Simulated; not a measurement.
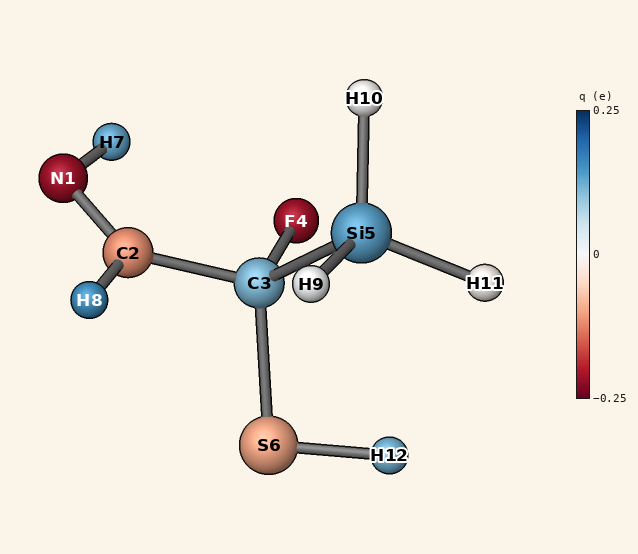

Atoms are coloured by their Mulliken charges. The computed structure is the end point of a PBE0-D4/def2-TZVP optimisation. No frequency run is at hand to confirm it as a minimum. Properties computed with RKS ωB97M-V/def2-TZVPP.

List the Mulliken charges.

```json
{"atom": "N1", "value (e)": "−0.21"}
{"atom": "C2", "value (e)": "−0.11"}
{"atom": "C3", "value (e)": "0.11"}
{"atom": "F4", "value (e)": "−0.21"}
{"atom": "Si5", "value (e)": "0.13"}
{"atom": "S6", "value (e)": "−0.10"}
{"atom": "H7", "value (e)": "0.13"}
{"atom": "H8", "value (e)": "0.15"}
{"atom": "H9", "value (e)": "0.00"}
{"atom": "H10", "value (e)": "0.00"}
{"atom": "H11", "value (e)": "−0.01"}
{"atom": "H12", "value (e)": "0.12"}
```

Mulliken values depend strongly on the basis set and can even reverse the polarity of a bond.

The wB97M-V/def2-TZVPP single point behind this (12 atoms in its input) took 8 s (wall time) on one NVIDIA H100 GPU, with 2 threads of AMD EPYC 7R13. The host and GPU were shared, and the program was a development build.
